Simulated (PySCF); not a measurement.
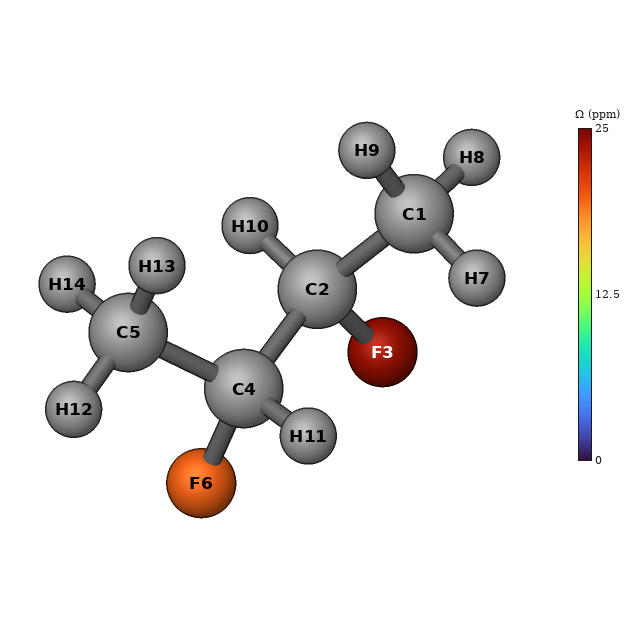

The F atoms are coloured by the span of their shielding tensor. Geometry: an image of a reaction path computed with GFN2-xTB, not a minimum. Level of theory: GIAO PBE0/pcSseg-1 NMR shielding, non-relativistic, gas phase (PySCF 2.14.0). Principal shieldings σ11 ≤ σ22 ≤ σ33, span Ω = σ33 − σ11, skew κ = 3(σiso − σ22)/Ω.

Question. Which F atom has the most anisotropic shielding?

Answer. F3, with a span of 24 ppm.

Give the shielding tensors of the F atoms.

```
atom    σ11    σ22    σ33   σiso     Ω     κ
  F3  368.6  377.2  392.4  379.4  23.8  0.28
  F6  372.0  377.1  391.8  380.3  19.7  0.48
```

Shieldings and span in ppm.

The PBE0/pcSseg-1 NMR shielding run behind this (14 atoms in its input) took 38 s of wall time on one thread (processor not recorded).
